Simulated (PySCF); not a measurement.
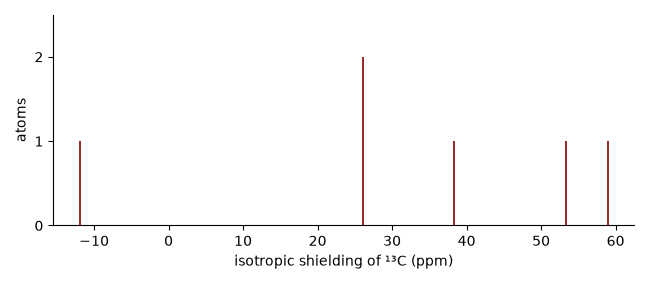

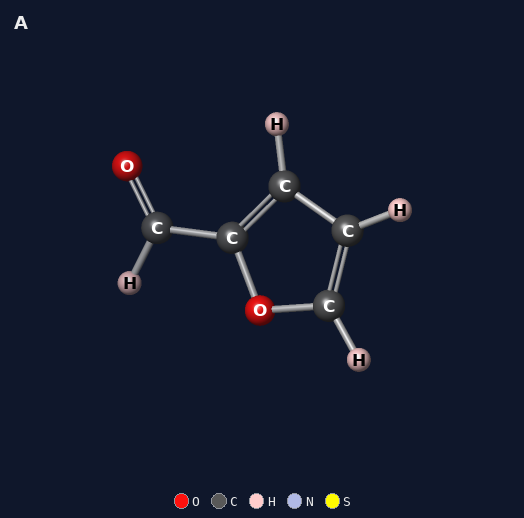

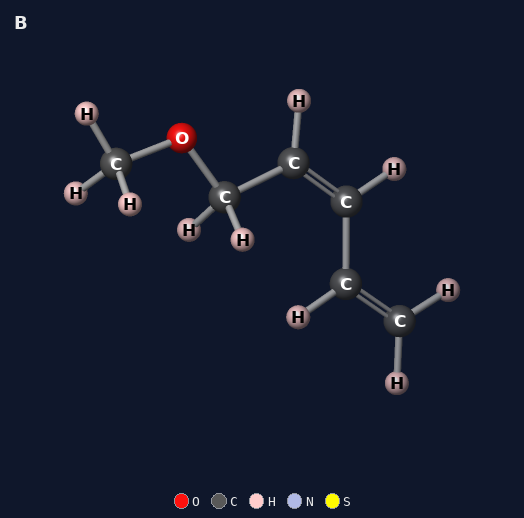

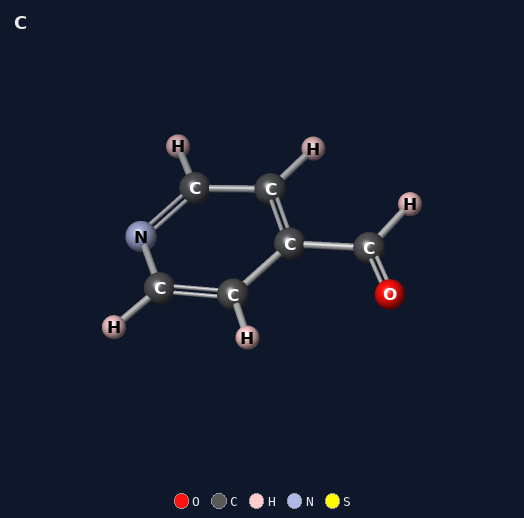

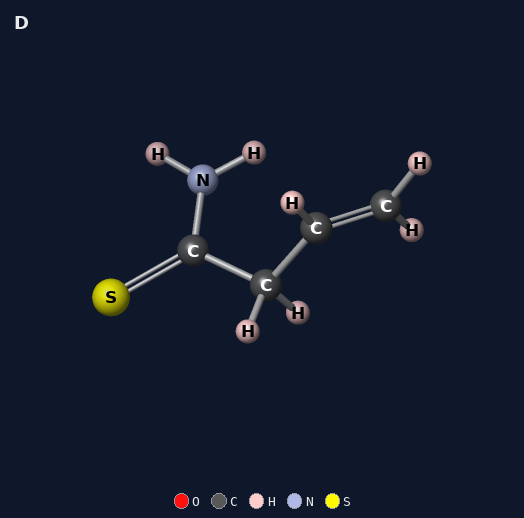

The sticks are computed shieldings of one of the molecules, for one fixed geometry (PBE0-D3(BJ)/def2-SVP) with near-equal lines merged to their mean. Low shielding means a high chemical shift. Method: GIAO ωB97X-D/pcSseg-1 NMR shielding, non-relativistic, gas phase (PySCF 2.14.0).

Match the spectrum to a structure.

C, `O=Cc1ccncc1`. Its 6 C atoms give lines at −12.0, 26.1 (2 atoms), 38.3, 53.3, 58.9 ppm.

Cost: 4 timed runs behind this (wB97X-D/pcSseg-1 NMR shielding; inputs of 11 to 17 atoms) took 13 to 21 s of wall time each, on one thread (processor not recorded).
